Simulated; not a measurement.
```csv
atom,x (Å),y (Å),z (Å)
C,-0.3115,1.2675,-0.6653
C,0.3210,0.1325,-0.3407
O,1.4748,-0.1783,-1.0095
Al,-0.4811,-0.9602,1.0614
H,0.0600,1.9403,-1.4344
H,-1.2264,1.5413,-0.1545
H,1.8224,-1.0105,-0.6819
H,0.2495,-2.3146,1.4667
H,-1.8204,-0.4642,1.7411
```

Geometry: PBE0-D4/def2-TZVP.

Method: RKS PBE0-D4/def2-TZVPP.

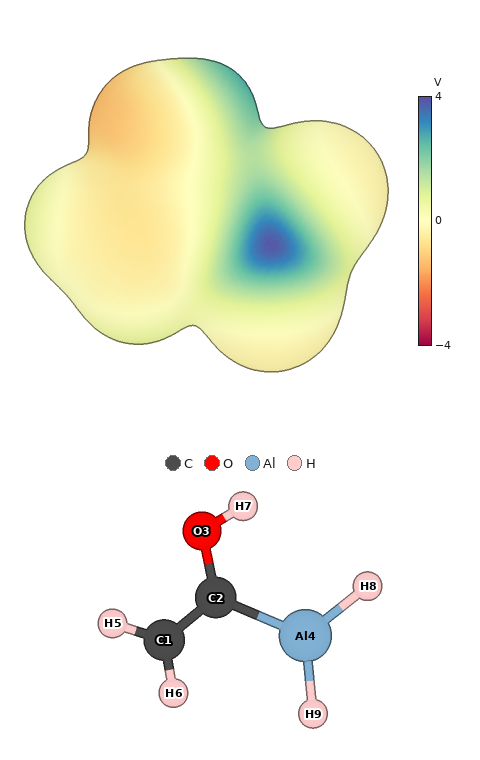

C2H5AlO (SMILES C=[C](O)[AlH2]). The electrostatic potential painted on the density surface at 0.002 e/bohr³, seen at a tilt; the colour scale runs from red (negative) to blue (positive). The bare structure is drawn below in the same view.

Q: Which sites attract a positive test charge, and which a negative one?

A: A positive charge is drawn to the negative regions and a negative charge to the positive ones. The most negative region (about −1.3 V, or −30 kcal/mol for a unit charge) lies over O3, the most positive (about +3.7 V, or +85 kcal/mol for a unit charge) over Al4. O3 is a likely acceptor of a hydrogen bond.

Run time: the PBE0-D4/def2-TZVPP single point behind this (9 atoms in its input) needed 2.4 s of wall time on 2 threads of Arm Neoverse V2. Launch command: `dft run in.yaml --threads 2 --pin off --events-out ev --progress --plain --max-ram 4352MiB`. The host was shared with other jobs. The program was a development build.
